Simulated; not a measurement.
# Si2Ni: a series of runs, part 2 of 2

Aim: follow a series of runs on Si2Ni and read the state that each reaches.

DFT PBE+D3(BJ), scalar-relativistic, plane waves, PAW. Earlier steps stand in the parts before.

**6. Ni at 0/6 of the first surface vector, 4.11 Å above the top plane**

Input file input.yaml:

```yaml
crystal:
  lattice:
    - [3.8475254764, 0.0, 0.0]
    - [-1.9237627382, 3.3320548043, 0.0]
    - [0.0, 0.0, 17.4707979125]
  atoms:
    - { symbol: Si, position: [0.3333333333, 0.6666666667, 0.2559011864] }
    - { symbol: Si, position: [0.6666666667, 0.3333333333, 0.2289534811] }
    - { symbol: Ni, position: [0.3333333333, 0.6666666667, 0.4911508882], spin: 2.0 }
basis:
  ecutwfc: 420
kpoints:
  mp_grid: { grid: [9, 9, 1] }
hamiltonian:
  xc: pbe
  pseudopotentials: { kind: paw, paw: { folder: soft_1 } }
  dispersion: d3bj
scf:
  occupations: { method: gaussian, width: 0.1 }
output:
  forces: true
  eigenvalues: true
  populations: true
  write_density: true
  write_potential: true
  elf: true
  volumetric_format: npy
magnetization:
  spin_polarized: true
efield:
  axis: 3
  dipole_correction: true
  ramp_width: 0.04
```

On the command line:

```sh
dft run input.yaml --threads 1 --pin off --max-ram 3072MiB --backend cpu --events-out ev --progress --plain --runs-dir out
```

Output:

```text
Warning: RAYON_NUM_THREADS=1 ignored (pool sized by the plan → 1); use --threads N
Engine: dft, aarch64-unknown-linux-gnu
Pseudopotentials: kind: paw
Pseudopotential: Si, paw, valence charge 4, recommended cutoff 420 eV (normal), <dir>
Pseudopotential: Ni, paw, valence charge 18, recommended cutoff 420 eV (normal), <dir>
Functional definition: PBE
  parameter kappa = 0.804
  parameter beta = 0.06672455060314922
  exchange = pbe_x(kappa = kappa, mu = beta*pi^2/3)
  correlation = pbe_c(beta = beta)
Crystal: 3 atoms, lattice volume = 223.979 Å³
Basis set: ecut = 420 eV, 4379 PW (Γ), exchange–correlation on 54×54×240 points (8 copies of the dense FFT grid, shifted against one another)
Bands: 18, of which v1, the nominal top of the filled ones, is band 13 counted from 1 (12 counted from 0)
Symmetry: 6 space group operations
k-points: 12 of 81 (time reversal used)
Non-local potential: Si, projectors of the file, l = 0: 2, l = 1: 2, l = 2: 1
Non-local potential: Ni, projectors of the file, l = 0: 3, l = 1: 2, l = 2: 3, l = 3: 1
PAW form: soft (Blöchl's): semilocal exchange-correlation on the pseudo side does not see the compensation charge
PAW one-centre angular grid: Si, 110 points (default); XC on 64 Gauss nodes
PAW one-centre angular grid: Ni, 590 points (default); XC on 64 Gauss nodes
Starting moments: Σ|m| = 2 μB on 1 of 3 sites
Initial wavefunctions: pseudopotential atomic-orbital guess
Functional: x = pbe(κ = 0.804, μ = 0.2195149727645171), c = pbe(β = 0.06672455060314922)
SCF iter   1: F=—  HF=-7106.150753 eV  |F-HF|=—  |Δ(HF+E_count)|=         —  Δρ=4.43e-2 (↑1.10e-2 ↓4.43e-2)  dr2=3.80e0  dr2_m=9.91e-1  M=1.275 μB ∫|m|=1.292 μB  β_m=0.83  ethr=3.10e-3  p=-0.000 e·Å  D=-1.34e-6 V/Å  ΔV_dip=0.00 eV  dr2_dipole=1.88e-2  V_vac-E_F(+/−)=5.67/5.67 eV  ⟨swp⟩=8.3  Hψ=2905  notcnv=0
Mixer restart at iter 1: flushing history
efield: sawtooth ramp at fractional position 0.8401 (placed from the atoms, in the widest stretch of the axis that holds none; the zero of the levels goes with the place), width 0.0400; the density the first Hamiltonian is built on has a dipole p = -0.000 e·Å; the dipole correction subtracts the counter field D = -1.34e-6 V/Å, which shifts the + side's vacuum level by +0.00 eV against the − side's; the planar-averaged density in the ramp window peaks in size at 4.0e-6 e/Å³
preconditioner: auto → LDOS  [metal: Δε(μ)=0.007 eV  Ē_g=5.262 eV  σ=0.100 eV  W_gap=0.04  n_scr=16 (ndim 8)  ℏωp=10.5 eV  f_vac=0.501  D(μ)=17.10/eV (n_scr^D=176)]
spin=Collinear: LDOS preconditioning applied to the charge; magnetization (m = ρ↑ − ρ↓) channel mixes plain (no charge-response kernel on spin).
SCF iter   2: F=—  HF=-7106.192356 eV  |F-HF|=—  |Δ(HF+E_count)|=   4.16e-2  Δρ=1.11e-2 (↑9.17e-3 ↓1.11e-2)  dr2=9.09e-1  dr2_m=3.98e-3  M=1.356 μB ∫|m|=1.369 μB  β_m=0.36  ethr=3.10e-3  p=-0.008 e·Å  D=-6.06e-3 V/Å  ΔV_dip=0.11 eV  dr2_dipole=1.04e-2  V_vac-E_F(+/−)=5.41/5.30 eV  ⟨swp⟩=2.2  Hψ=972  notcnv=0  defer=1
density mixer auto → msr1: a metal under ldos (density of states about μ 2.15 of a free-electron gas's, 16 screened modes)
SCF iter   3: F=—  HF=-7106.518781 eV  |F-HF|=—  |Δ(HF+E_count)|=   3.26e-1  Δρ=5.33e-3 (↑5.33e-3 ↓4.03e-3)  dr2=1.54e-1  dr2_m=1.28e-2  M=1.293 μB ∫|m|=1.318 μB  β_m=0.67  ethr=3.10e-3  p=-0.016 e·Å  D=-1.29e-2 V/Å  ΔV_dip=0.22 eV  dr2_dipole=1.76e-3  V_vac-E_F(+/−)=5.14/4.91 eV  ⟨swp⟩=2.5  Hψ=810  notcnv=0  defer=1
SCF iter   4: F=—  HF=-7107.032571 eV  |F-HF|=—  |Δ(HF+E_count)|=         —  Δρ=1.10e-2 (↑1.54e-3 ↓1.10e-2)  dr2=8.30e-2  dr2_m=6.17e-2  M=1.176 μB ∫|m|=1.235 μB  β_m=1.00  ethr=5.91e-4  p=-0.019 e·Å  D=-1.51e-2 V/Å  ΔV_dip=0.26 eV  dr2_dipole=1.33e-2  V_vac-E_F(+/−)=4.67/4.41 eV  ⟨swp⟩=3.2  Hψ=931  notcnv=0  defer=3  κ⁻¹=1.3e-2(r=2)
SCF iter   5: F=—  HF=-7107.004772 eV  |F-HF|=—  |Δ(HF+E_count)|=   2.78e-2  Δρ=4.59e-3 (↑4.59e-3 ↓2.14e-3)  dr2=7.59e-2  dr2_m=4.71e-3  M=1.133 μB ∫|m|=1.210 μB  β_m=0.67  ethr=1.92e-4  p=-0.005 e·Å  D=-3.79e-3 V/Å  ΔV_dip=0.07 eV  dr2_dipole=7.01e-3  V_vac-E_F(+/−)=4.51/4.44 eV  ⟨swp⟩=2.0  Hψ=963  notcnv=0  defer=3
SCF iter   6: F=—  HF=-7106.995612 eV  |F-HF|=—  |Δ(HF+E_count)|=   9.16e-3  Δρ=4.07e-3 (↑1.59e-3 ↓4.07e-3)  dr2=1.22e-2  dr2_m=1.54e-2  M=1.065 μB ∫|m|=1.153 μB  β_m=0.80  ethr=1.92e-4  p=-0.002 e·Å  D=-1.69e-3 V/Å  ΔV_dip=0.03 eV  dr2_dipole=2.65e-3  V_vac-E_F(+/−)=4.53/4.50 eV  ⟨swp⟩=2.0  Hψ=712  notcnv=0  defer=3
SCF iter   7: F=—  HF=-7106.997970 eV  |F-HF|=—  |Δ(HF+E_count)|=   2.36e-3  Δρ=1.20e-3 (↑1.20e-3 ↓1.13e-3)  dr2=1.69e-3  dr2_m=2.50e-3  M=1.063 μB ∫|m|=1.157 μB  β_m=0.92  ethr=4.69e-5  p=0.005 e·Å  D=4.38e-3 V/Å  ΔV_dip=-0.08 eV  dr2_dipole=9.08e-5  V_vac-E_F(+/−)=4.48/4.56 eV  ⟨swp⟩=2.1  Hψ=801  notcnv=0  defer=2
SCF iter   8: F=—  HF=-7106.998852 eV  |F-HF|=—  |Δ(HF+E_count)|=   8.81e-4  Δρ=4.13e-4 (↑2.49e-4 ↓4.13e-4)  dr2=6.01e-4  dr2_m=1.75e-4  M=1.050 μB ∫|m|=1.149 μB  β_m=0.96  ethr=6.50e-6  p=0.006 e·Å  D=5.02e-3 V/Å  ΔV_dip=-0.09 eV  dr2_dipole=2.30e-5  V_vac-E_F(+/−)=4.44/4.53 eV  ⟨swp⟩=2.2  Hψ=701  notcnv=0  defer=2
SCF iter   9: F=—  HF=-7106.998950 eV  |F-HF|=—  |Δ(HF+E_count)|=   9.83e-5  Δρ=2.26e-4 (↑8.10e-5 ↓2.26e-4)  dr2=2.53e-4  dr2_m=2.73e-5  M=1.049 μB ∫|m|=1.149 μB  β_m=0.95  ethr=2.31e-6  p=0.008 e·Å  D=6.43e-3 V/Å  ΔV_dip=-0.11 eV  dr2_dipole=2.82e-5  V_vac-E_F(+/−)=4.43/4.54 eV  ⟨swp⟩=2.2  Hψ=639  notcnv=0  defer=2
[... 7 lines left out ...]
SCF 1 converged in 15 iterations: F = -7106.998980 eV  dr2 = 7.73e-10
Symmetry: 2 space group operations
k-points: 25 of 81 (time reversal used)
Initial density: read from a saved state, or passed on in memory by an earlier SCF of this step, an earlier step, the calling program or the single point that the run made first
Starting moments: Σ|m| = 2 μB on 1 of 3 sites; this step starts from the density that it was given
Initial wavefunctions: those read from a saved state, or passed on in memory by an earlier step or the calling program
[... 2 lines left out ...]
efield: sawtooth ramp at fractional position 0.8401 (kept from the solve that this one continues, or follows in the run), width 0.0400; the density the first Hamiltonian is built on has a dipole p = 0.008 e·Å; the dipole correction subtracts the counter field D = 6.58e-3 V/Å, which shifts the + side's vacuum level by -0.11 eV against the − side's; the planar-averaged density in the ramp window peaks in size at 3.6e-6 e/Å³
preconditioner: auto → LDOS  [metal: Δε(μ)=0.011 eV  Ē_g=5.151 eV  σ=0.100 eV  W_gap=0.06  n_scr=16 (ndim 8)  ℏωp=10.5 eV  f_vac=0.513  D(μ)=7.83/eV (n_scr^D=66)]
spin=Collinear: LDOS preconditioning applied to the charge; magnetization (m = ρ↑ − ρ↓) channel mixes plain (no charge-response kernel on spin).
[... 7 lines left out ...]
SCF 2 converged in 8 iterations: F = -7107.001845 eV  dr2 = 6.55e-9
[... 1 line left out ...]
SCF iter   1: F=—  HF=-7107.001845 eV  |F-HF|=—  |Δ(HF+E_count)|=         —  Δρ=1.58e-6 (↑2.41e-7 ↓1.58e-6)  dr2=6.52e-9  dr2_m=1.02e-9  M=1.087 μB ∫|m|=1.159 μB  β_m=1.20  ethr=2.54e-11  p=0.007 e·Å  D=5.41e-3 V/Å  ΔV_dip=-0.09 eV  dr2_dipole=8.09e-10  V_vac-E_F(+/−)=4.45/4.54 eV  ⟨swp⟩=1.0  Hψ=5481  notcnv=0
efield: sawtooth ramp at fractional position 0.8401 (kept from the solve that this one continues, or follows in the run), width 0.0400; the density the first Hamiltonian is built on has a dipole p = 0.007 e·Å; the dipole correction subtracts the counter field D = 5.41e-3 V/Å, which shifts the + side's vacuum level by -0.09 eV against the − side's; the planar-averaged density in the ramp window peaks in size at 3.5e-6 e/Å³
preconditioner: auto → LDOS  [metal: Δε(μ)=0.013 eV  Ē_g=5.148 eV  σ=0.100 eV  W_gap=0.07  n_scr=16 (ndim 8)  ℏωp=10.5 eV  f_vac=0.513  D(μ)=8.07/eV (n_scr^D=68)]
spin=Collinear: LDOS preconditioning applied to the charge; magnetization (m = ρ↑ − ρ↓) channel mixes plain (no charge-response kernel on spin).
SCF iter   2: F=-7107.001845 eV  HF=-7107.001845 eV  |F-HF|=4.85e-9  |Δ(HF+E_count)|=  2.18e-11  Δρ=9.25e-7 (↑7.50e-7 ↓9.25e-7)  dr2=4.68e-9  dr2_m=2.26e-10  M=1.087 μB ∫|m|=1.159 μB  ethr=2.51e-11  p=0.007 e·Å  D=5.41e-3 V/Å  ΔV_dip=-0.09 eV  dr2_dipole=7.30e-10  V_vac-E_F(+/−)=4.45/4.54 eV  ⟨swp⟩=9.1  Hψ=5373  notcnv=0
SCF 3 converged in 2 iterations: F = -7107.001845 eV  dr2 = 4.68e-9
Symmetry: 1 space group operations
k-points: 41 of 81 (time reversal used)
iter 1 solved again at ethr=1.80e-11 eV; its pass at ethr=3.85e-6 eV (dr2=4.68e-9 eV) is discarded
SCF iter   1: F=—  HF=-7107.001845 eV  |F-HF|=—  |Δ(HF+E_count)|=         —  Δρ=9.25e-7 (↑7.50e-7 ↓9.25e-7)  dr2=4.68e-9  dr2_m=2.26e-10  M=1.087 μB ∫|m|=1.159 μB  ethr=1.80e-11  p=0.007 e·Å  D=5.41e-3 V/Å  ΔV_dip=-0.09 eV  dr2_dipole=7.30e-10  V_vac-E_F(+/−)=4.45/4.54 eV  ⟨swp⟩=1.0  Hψ=10903  notcnv=0
efield: sawtooth ramp at fractional position 0.8401 (kept from the solve that this one continues, or follows in the run), width 0.0400; the density the first Hamiltonian is built on has a dipole p = 0.007 e·Å; the dipole correction subtracts the counter field D = 5.41e-3 V/Å, which shifts the + side's vacuum level by -0.09 eV against the − side's; the planar-averaged density in the ramp window peaks in size at 3.5e-6 e/Å³
spin=Collinear: LDOS preconditioning applied to the charge; magnetization (m = ρ↑ − ρ↓) channel mixes plain (no charge-response kernel on spin).
SCF iter   2: F=—  HF=-7107.001849 eV  |F-HF|=—  |Δ(HF+E_count)|=   4.35e-6  Δρ=2.11e-4 (↑7.71e-5 ↓2.11e-4)  dr2=8.16e-5  dr2_m=1.86e-5  M=1.087 μB ∫|m|=1.158 μB  ethr=3.85e-6  p=0.006 e·Å  D=4.83e-3 V/Å  ΔV_dip=-0.08 eV  dr2_dipole=1.46e-5  V_vac-E_F(+/−)=4.45/4.54 eV  ⟨swp⟩=1.0  Hψ=9712  notcnv=0
SCF iter   3: F=—  HF=-7107.001849 eV  |F-HF|=—  |Δ(HF+E_count)|=   2.27e-7  Δρ=8.22e-5 (↑2.32e-5 ↓8.22e-5)  dr2=1.26e-5  dr2_m=2.20e-6  M=1.088 μB ∫|m|=1.160 μB  ethr=5.72e-7  p=0.007 e·Å  D=5.39e-3 V/Å  ΔV_dip=-0.09 eV  dr2_dipole=1.48e-7  V_vac-E_F(+/−)=4.45/4.54 eV  ⟨swp⟩=1.0  Hψ=3763  notcnv=0
SCF iter   4: F=—  HF=-7107.001871 eV  |F-HF|=—  |Δ(HF+E_count)|=   2.17e-5  Δρ=2.30e-5 (↑1.02e-5 ↓2.30e-5)  dr2=1.43e-6  dr2_m=2.76e-7  M=1.085 μB ∫|m|=1.159 μB  ethr=7.99e-8  p=0.007 e·Å  D=5.29e-3 V/Å  ΔV_dip=-0.09 eV  dr2_dipole=1.02e-7  V_vac-E_F(+/−)=4.45/4.54 eV  ⟨swp⟩=1.0  Hψ=4379  notcnv=0
SCF iter   5: F=—  HF=-7107.001884 eV  |F-HF|=—  |Δ(HF+E_count)|=   1.34e-5  Δρ=1.36e-5 (↑2.81e-6 ↓1.36e-5)  dr2=4.28e-7  dr2_m=1.03e-7  M=1.085 μB ∫|m|=1.160 μB  ethr=8.55e-9  p=0.006 e·Å  D=5.23e-3 V/Å  ΔV_dip=-0.09 eV  dr2_dipole=1.07e-8  V_vac-E_F(+/−)=4.45/4.54 eV  ⟨swp⟩=1.1  Hψ=4402  notcnv=0
SCF iter   6: F=—  HF=-7107.001884 eV  |F-HF|=—  |Δ(HF+E_count)|=   5.40e-8  Δρ=7.58e-6 (↑1.44e-6 ↓7.58e-6)  dr2=2.25e-7  dr2_m=3.16e-8  M=1.085 μB ∫|m|=1.160 μB  ethr=2.76e-9  p=0.006 e·Å  D=5.24e-3 V/Å  ΔV_dip=-0.09 eV  dr2_dipole=4.27e-8  V_vac-E_F(+/−)=4.45/4.54 eV  ⟨swp⟩=1.0  Hψ=3530  notcnv=0
SCF iter   7: F=-7107.001884 eV  HF=-7107.001884 eV  |F-HF|=4.76e-9  |Δ(HF+E_count)|=   4.56e-8  Δρ=1.73e-6 (↑6.48e-7 ↓1.73e-6)  dr2=3.96e-9  dr2_m=1.66e-9  M=1.085 μB ∫|m|=1.160 μB  ethr=3.85e-10  p=0.006 e·Å  D=5.24e-3 V/Å  ΔV_dip=-0.09 eV  dr2_dipole=2.00e-11  V_vac-E_F(+/−)=4.45/4.54 eV  ⟨swp⟩=1.2  Hψ=4176  notcnv=0
an SCF along what the orbitals of the run's state read of its open shells (or to have them read: on a GPU, or by another smearing), with 5 of the crystal's symmetry operations given up (41 k-points in place of 12), reached no lower state that the run goes on to. This is no proof of a minimum
WARN: The output density's exchange-correlation potential varies sharply where the density is thin. Do not read a vacuum level from v_tot or v_xc, or from such a field of the output density. On a cell that repeats whose density bears no net charge and no dipole along the vacuum's axis use v_es (v_loc + v_h of the components); under efield.dipole_correction with no amplitude use v_es + v_field, which holds any external_charges[].barrier, or the levels of the report's work_function block, which leave it out; under a non-zero efield.amplitude the vacuum is tilted and has no level; on a cell that repeats and bears such a dipole with no correction it is tilted too, and efield.dipole_correction with no amplitude gives each side of its ramp a level where efield: is served; in a cell that repeats whose density bears a net charge (total_charge, or a fill off its count) it is curved and has none; of a slab under crystal.periodic whose density bears no net charge use v_es, which has a level on each side, short of where the two are joined; of another it falls or rises all the way out and has none; of a slab beside external_charges read slab_vacuum_level instead, which it has where they leave it neutral. The grid or the basis barely resolves most such structure, and the values can differ between equally converged runs; as a rule a tighter scf.convergence.dr2_threshold does not remove it. Where the density itself ripples (under the LDA too) a higher basis.ecutwfc lessens it. The files hold the spikes' plane waves up to the density's cutoff. Files: v_tot_of_output_density and the like, and their columns of v_z.tsv (output.write_potential); v_xc_of_output_density and the like, and their columns of v_comp_z.tsv (output.write_potential_components). Measured: with its Gaussian average of σ = 0.25 Å subtracted twice, the exchange-correlation potential is over 0.1 eV at 5586 of the grid points where the equally averaged density (valence and model cores) is under 1e-3 e/Å³, and 3.07 eV at the most among them, at an averaged density of 1.8e-7 e/Å³. The input density's (outcome.potential() and, of a run that writes arrays, v_tot and v_xc) is over 0.1 eV, so measured, at 250 points of its own thin density, 0.360 eV at the most. See output.write_potential in the manual, Limitations
SCF converged after 2 iterations
Stability not told: the lowest value that the SCF's own minimisation read on its close, 8.1e-2 (residual 3.1e-5), is positive but too near zero to vouch for directions that it does not look along: no lower mode is shown, and none is ruled out
Magnetization: 1.0871 μB (13.5436 up, 12.4564 down)
Absolute magnetization: 1.1578 μB (∫|ρ↑−ρ↓|, with the PAW one-centre terms)
Spin contamination: 0.0385 ħ² per cell (⟨S²⟩ above its minimum at these occupations)
Per-site moments (μB) at R_I (Å): [(0.0012228436034275258, 0.9366688621906509), (0.0009739746800618399, 0.9366688621906509), (1.0973089682708597, 1.5871042590220912)]
Free energy (F): -7107.001845 eV
Harris-Foulkes:  -7107.001845 eV  (|F-HF|=4.85e-9)
Internal energy: -7106.961518 eV  (E = F + TS)
E sigma→0 (E₀):  -7106.981682 eV
Entropy (-TS):   -0.040326 eV (-13.442 meV/atom)
Fermi energy:    -1.358013 eV
Dipole field:    D = 0.005445 V/Å  (p = 0.006740 e·Å, saw-weighted, corrected)
Work function:   Φ+ = 4.4473 eV   Φ− = 4.5425 eV
Levels:          The Fermi level and band energies are counted from a zero that moves with the ramp; work functions are not
--- Per-component energies (eV) ---
  E_band       = -666.468123
  E_kinetic    = 411.590676
  E_local      = -10378.945669  (includes V_loc(G=0)·N_el)
  E_nonlocal   = -61.549302
  E_hartree    = 5106.854865
  E_xc         = -216.955342
  E_vxc        = -228.866077  (∫ρ·V_xc dr)
  E_paw        = -2691.076637  (= ΣΔE_a)
  E_vpaw       = -622.281621  (= ΣTr[D̂ρ^β])
  E_aug_tail   = 0.000995  (compensation charges beyond the density's cutoff)
  E_efield     = 0.000018  (sawtooth field / dipole correction)
  E_vefield    = -0.134930  (∫n·V_field dr)
  E_ewald      = 723.890501
  E_disp       = -0.771624  (pairwise vdW)
  E_smearing   = -0.040326  (= −TS)
  E_closure    = -0.000000  (closes the sum)
  Σ components = -7107.001845   (vs F -7107.001845, Δ=0.00e0)
--- Forces (eV/Å), atoms counted from 1 ---
  atom   1  Si     0.00000000    -0.00003539     0.22016352
  atom   2  Si     0.00000000     0.00006404     0.04285365
  atom   3  Ni     0.00000000    -0.00002865    -0.26302018
  max |Σ_I F_I| component: 3.01e-6 eV/Å
--- Band table (eV; the first three rows and the last of 50) ---
  k-point 0 ↑: bands = ["-104.3177", "-65.0848", "-64.5884", "-64.5765", "-12.5130", "-4.7019", "-3.6766", "-3.1908", "-2.8056", "-2.5959", "-2.5958", "-2.4823", "-2.4773", "-2.4570", "0.5186", "0.6425", "1.6393", "1.6393"]
  k-point 1 ↑: bands = ["-104.3177", "-65.0848", "-64.5885", "-64.5765", "-12.3676", "-4.6044", "-3.6101", "-3.5483", "-3.0979", "-2.8422", "-2.7847", "-2.5051", "-2.4816", "-2.4667", "0.6641", "1.0206", "1.9896", "2.0949"]
  k-point 2 ↑: bands = ["-104.3177", "-65.0848", "-64.5886", "-64.5765", "-11.9374", "-5.4259", "-4.0398", "-3.4682", "-3.3255", "-2.7629", "-2.7310", "-2.5551", "-2.4908", "-2.4421", "0.4867", "0.9935", "2.1927", "3.1818"]
  k-point 24 ↓: bands = ["-103.0753", "-63.6554", "-63.4755", "-63.4687", "-10.8398", "-7.4132", "-4.9635", "-2.9943", "-2.0530", "-1.9702", "-1.8267", "-1.5301", "-1.3019", "-1.1212", "0.1798", "2.5867", "2.8342", "2.9151"]
--- Löwdin populations: 3 sites ---
  site symbol       q [e]    m [muB]
     0     Si      3.9775     0.0027
     1     Si      3.9379     0.0033
     2     Ni     17.8855     1.1023
  spilling = 0.007657 (of n_electrons = 26.000000)
```

Wall time 4.7 min (1 thread of Arm Neoverse V2, shared host); peak memory 0.89 GiB.

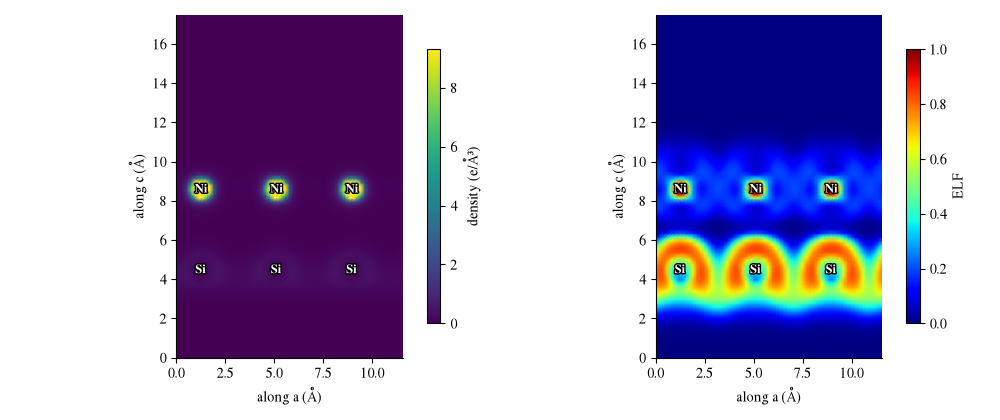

Density (left) and ELF (right) in a lattice plane of the grid's cell (edges 3.85 and 17.47 Å, at 0.667 of the third edge), which holds Si and Ni. Only atoms in the plane are labelled; the density scale stops at 9.30 e/Å³. Both are smooth fields of the valence electrons: close to the nuclei they are not physical.

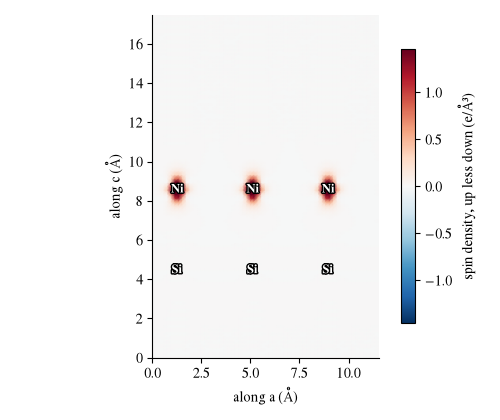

Spin density in a lattice plane of the grid's cell (edges 3.85 and 17.47 Å, at 0.667 of the third edge), which holds Si and Ni.

Outside the cores ELF peaks at 0.94 on the Si–Si line, 1.1 Å from Si; 0.85 beside Si, off the lines to its neighbours, 1.1 Å from Si.

**7. Ni at 3/6 of the first surface vector, 2.51 Å above the top plane**

Edit input.yaml of step 6 so:

```diff
@@ -8,3 +8,3 @@
     - { symbol: Si, position: [0.6666666667, 0.3333333333, 0.2289534811] }
-    - { symbol: Ni, position: [0.3333333333, 0.6666666667, 0.4911508882], spin: 2.0 }
+    - { symbol: Ni, position: [0.8333333333, 0.6666666667, 0.3995694958], spin: 2.0 }
 basis:
@@ -23,6 +23,2 @@
   populations: true
-  write_density: true
-  write_potential: true
-  elf: true
-  volumetric_format: npy
 magnetization:
```

On the command line:

```sh
dft run input.yaml --threads 1 --pin off --max-ram 3072MiB --backend cpu --events-out ev --progress --plain --runs-dir out
```

Output, cut to the lines that bear on the results:

```text
Warning: RAYON_NUM_THREADS=1 ignored (pool sized by the plan → 1); use --threads N
[...]
[... 4 set-up lines as earlier in the session ...]
[...]
Crystal: 3 atoms, lattice volume = 223.979 Å³
Basis set: ecut = 420 eV, 4379 PW (Γ), exchange–correlation on 54×54×240 points (8 copies of the dense FFT grid, shifted against one another)
Bands: 18, of which v1, the nominal top of the filled ones, is band 13 counted from 1 (12 counted from 0)
[... 1 set-up line as earlier in the session ...]
k-points: 25 of 81 (time reversal used)
[...]
Starting moments: Σ|m| = 2 μB on 1 of 3 sites
[...]
E sigma→0 (E₀):  -7108.015086 eV
Entropy (-TS):   -0.026992 eV (-8.997 meV/atom)
Fermi energy:    -1.220698 eV
Dipole field:    D = -0.001552 V/Å  (p = -0.001921 e·Å, saw-weighted, corrected)
Work function:   Φ+ = 4.3299 eV   Φ− = 4.3028 eV
Levels:          The Fermi level and band energies are counted from a zero that moves with the ramp; work functions are not
[...]
--- Forces (eV/Å), atoms counted from 1 ---
  atom   1  Si     0.00000000    -0.06069039     1.18704340
  atom   2  Si     0.00000000     0.24856715     0.29529730
  atom   3  Ni     0.00000000    -0.18788194    -1.48233035
[...]
--- Band table (eV; the first three rows and the last of 50) ---
  k-point 0 ↑: bands = ["-103.8063", "-64.3858", "-64.2662", "-64.0806", "-12.6212", "-5.3959", "-2.9970", "-2.7914", "-2.6503", "-2.4053", "-2.2053", "-2.1568", "-2.0648", "-2.0235", "0.5690", "1.0938", "1.5618", "1.5792"]
[...]
--- Löwdin populations: 3 sites ---
  site symbol       q [e]    m [muB]
     0     Si      4.0431    -0.0226
     1     Si      3.9749    -0.0261
     2     Ni     17.7450     0.8218
  spilling = 0.009119 (of n_electrons = 26.000000)
```

It took 35 s on 1 thread of Arm Neoverse V2, shared host; peak memory 0.49 GiB.

**8. The runs at a glance**

This closing draws on all 2 parts.

| step | level | gap on the mesh (eV) | largest spin moment (μB) | time |
| --- | --- | --- | --- | --- |
| 2 | PBE+D3(BJ), scalar-relativistic | metal | 0.67 | 2.6 min |
| 3 | PBE+D3(BJ), scalar-relativistic | metal | 1.05 | 4.2 min |
| 4 | PBE+D3(BJ), scalar-relativistic | metal | 0.37 | 17 s |
| 5 | PBE+D3(BJ), scalar-relativistic | metal | 0.99 | 5.3 min |
| 6 | PBE+D3(BJ), scalar-relativistic | metal | 1.10 | 4.7 min |
| 7 | PBE+D3(BJ), scalar-relativistic | metal | 0.81 | 35 s |

Each row holds for the state that its run reached, which need not be the ground state, so the rows aren't joined into a trend here.
